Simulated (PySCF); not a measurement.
# C11H14SSi: NMR shielding calculation

System: C11H14SSi, SMILES C[Si](C)(C)c1cccc2ccsc12.
Method: GIAO KT3/6-31G* NMR shielding, non-relativistic, gas phase (PySCF 2.14.0).

The geometry comes from this level: GFN2-xTB. Figures and captions count atoms from 1; the log counts them from 0 in places.

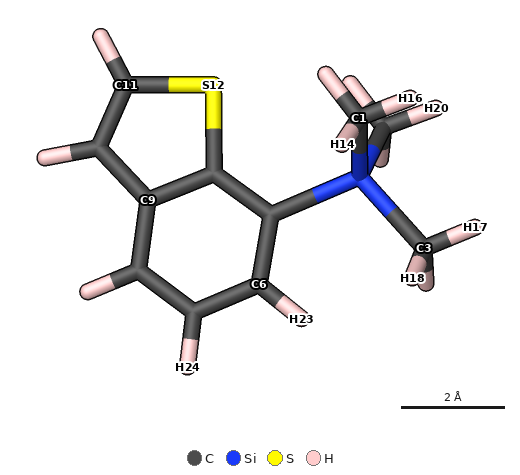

**Figure 1.** The structure as given in the input (stick view, seen at a tilt; atoms are numbered from 1 in the order of the input). Bond lengths as drawn: C–C 1.35 to 1.43 Å, C–H 1.07 to 1.09 Å, C–S 1.73 to 1.74 Å and C–Si 1.90 to 1.91 Å.

Input file:
```
{"job": {"xc": "KT3", "basis": "6-31G*", "kind": "nmr", "pop": false}, "charge": 0, "multiplicity": 1}
C     -2.094536     1.775271    -0.239618
Si    -1.634095     0.000479     0.287752
C     -2.877263    -1.225914    -0.473445
C     -1.667328    -0.164316     2.188251
C      0.114234    -0.399693    -0.340892
C      0.371252    -1.441729    -1.219530
C      1.654730    -1.732177    -1.677330
C      2.735002    -0.983739    -1.268870
C      2.527957     0.076200    -0.385045
C      3.485133     0.978757     0.169029
C      2.926464     1.886326     0.993938
S      1.211161     1.706196     1.151096
C      1.220554     0.346234     0.060944
H     -2.004083     1.906736    -1.313992
H     -1.448871     2.505953     0.236855
H     -3.117863     2.011031     0.036016
H     -3.881339    -1.009083    -0.123698
H     -2.890320    -1.165249    -1.556941
H     -2.651430    -2.251128    -0.198208
H     -2.671501    -0.018948     2.574624
H     -1.024455     0.573632     2.657233
H     -1.329983    -1.145912     2.508269
H     -0.452265    -2.049808    -1.561056
H      1.799108    -2.556253    -2.361167
H      3.732994    -1.202710    -1.618940
H      4.536692     0.932950    -0.052589
H      3.410157     2.673317     1.539478
```

The first line tells a small driver script what to run in PySCF; the rest is the geometry in Å.

Run on 1 CPU thread, shared host.

Launch command:
```bash
OMP_NUM_THREADS=1 python <driver script> task.json out
```

What the program printed:
```
coarse grid: 23880 points
cycle   1  E = -1127.5716591126  dE =  1.671e+00  |g| = 8.244e-01  |ddm| = 5.307e+00
cycle   2  E = -1127.3628990233  dE =  2.088e-01  |g| = 1.168e+00  |ddm| = 2.334e+00
cycle   3  E = -1127.7434775806  dE = -3.806e-01  |g| = 2.594e-01  |ddm| = 1.690e+00
cycle   4  E = -1127.7654031819  dE = -2.193e-02  |g| = 6.044e-02  |ddm| = 4.276e-01
cycle   5  E = -1127.7662145171  dE = -8.113e-04  |g| = 2.968e-02  |ddm| = 9.499e-02
cycle   6  E = -1127.7664504625  dE = -2.359e-04  |g| = 1.016e-02  |ddm| = 4.446e-02
cycle   7  E = -1127.7664752998  dE = -2.484e-05  |g| = 4.451e-03  |ddm| = 1.636e-02
cycle   8  E = -1127.7664809004  dE = -5.601e-06  |g| = 1.351e-03  |ddm| = 6.825e-03
final grid: 222168 points
cycle   9  E = -1127.5144249499  dE = -1.704e-04  |g| = 4.174e-03  |ddm| = 8.032e-02
cycle  10  E = -1127.5144110876  dE =  1.386e-05  |g| = 7.810e-03  |ddm| = 1.722e-02
cycle  11  E = -1127.5144291467  dE = -1.806e-05  |g| = 2.066e-03  |ddm| = 1.240e-02
cycle  12  E = -1127.5144304073  dE = -1.261e-06  |g| = 4.051e-04  |ddm| = 2.970e-03
cycle  13  E = -1127.5144304449  dE = -3.764e-08  |g| = 1.972e-04  |ddm| = 6.523e-04
cycle  14  E = -1127.5144304559  dE = -1.101e-08  |g| = 5.822e-05  |ddm| = 2.789e-04
cycle  15  E = -1127.5144304568  dE = -8.540e-10  |g| = 2.194e-05  |ddm| = 8.774e-05
```

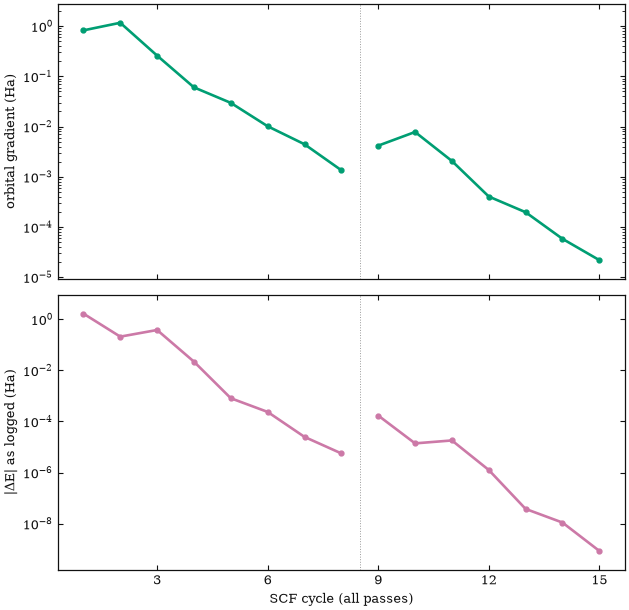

**Figure 2.** Convergence of the self-consistent field: orbital gradient and size of the energy change against the SCF cycle. The dotted line marks the change from a coarse to the final integration grid. The first 8 cycles use a coarse grid, the final grid takes over at cycle 9, and the field converges after 15 cycles in all.

```
converged SCF energy = -1127.5144304568

GIAO shielding tensors (ppm)
atom      isotropic    diamagn.    paramagn.     s11        s22        s33       span
  0 C      193.680     254.269     -60.589    189.796    193.119    198.124      8.328
  1 Si     401.297     884.291    -482.994    391.045    396.919    415.927     24.882
  2 C      194.562     253.025     -58.463    192.629    192.726    198.331      5.702
  3 C      193.684     254.272     -60.588    189.817    193.114    198.121      8.304
  4 C       77.862     261.684    -183.822     13.593     31.215    188.778    175.185
  5 C       80.563     261.236    -180.674     -8.134     73.183    176.639    184.772
  6 C       85.675     257.462    -171.788      0.344     75.411    181.269    180.924
  7 C       84.137     258.232    -174.095      6.004     71.074    175.334    169.329
  8 C       73.274     253.072    -179.798      6.958     46.859    166.005    159.047
  9 C       85.531     259.137    -173.606     21.816     83.798    150.978    129.162
 10 C       81.111     267.709    -186.598      9.443     82.270    151.620    142.177
 11 S      385.087    1063.741    -678.655    280.053    422.153    453.053    173.000
 12 C       61.559     267.964    -206.404      4.482     37.160    143.037    138.555
 13 H       32.486      32.932      -0.446     28.806     30.198     38.456      9.650
 14 H       31.571      33.322      -1.751     25.104     31.878     37.732     12.628
 15 H       32.434      30.947       1.487     28.128     29.730     39.442     11.314
 16 H       32.389      30.397       1.992     27.649     30.446     39.072     11.423
 17 H       32.141      32.317      -0.176     28.130     29.778     38.516     10.386
 18 H       32.141      32.316      -0.174     28.133     29.774     38.517     10.385
 19 H       32.432      30.947       1.486     28.123     29.734     39.440     11.317
 20 H       31.571      33.321      -1.750     25.105     31.875     37.733     12.628
 21 H       32.486      32.935      -0.449     28.808     30.197     38.454      9.645
 22 H       25.371      35.197      -9.826     19.097     25.307     31.707     12.610
 23 H       25.468      28.978      -3.510     20.789     27.178     28.439      7.650
 24 H       25.020      27.891      -2.871     19.741     26.752     28.569      8.827
 25 H       25.563      28.151      -2.588     21.128     26.479     29.081      7.953
 26 H       25.767      29.158      -3.391     21.575     26.408     29.318      7.743
```

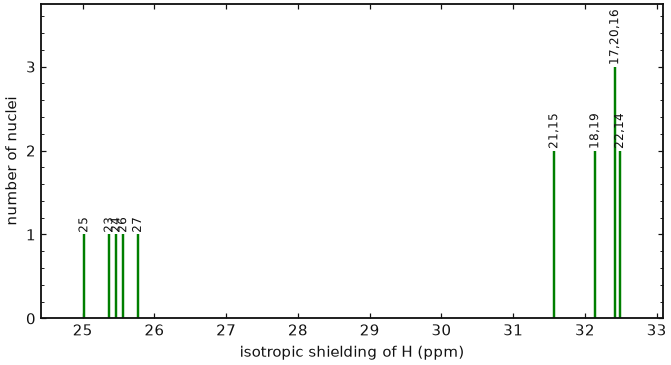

**Figure 3.** Isotropic shieldings of the hydrogen nuclei in this fixed geometry, labelled by atom number; shielding grows to the right, so chemical shift grows to the left. The least shielded is H25 (25.0 ppm), the most shielded H14 (32.5 ppm).

Results in brief:

- outcome: converged
- total energy: −1127.514430 hartree
- HOMO: −5.14 eV
- LUMO: −1.26 eV
- dipole moment: 0.31 D
- isotropic shielding, C: 61.6 to 194.6 ppm
- isotropic shielding, Si: 401.3 ppm
- isotropic shielding, S: 385.1 ppm
- isotropic shielding, H: 25.0 to 32.5 ppm
- wall time: 82 s
- peak memory: 0.95 GiB

Hardware: one thread of Arm Neoverse V2. The machine was shared with other jobs.
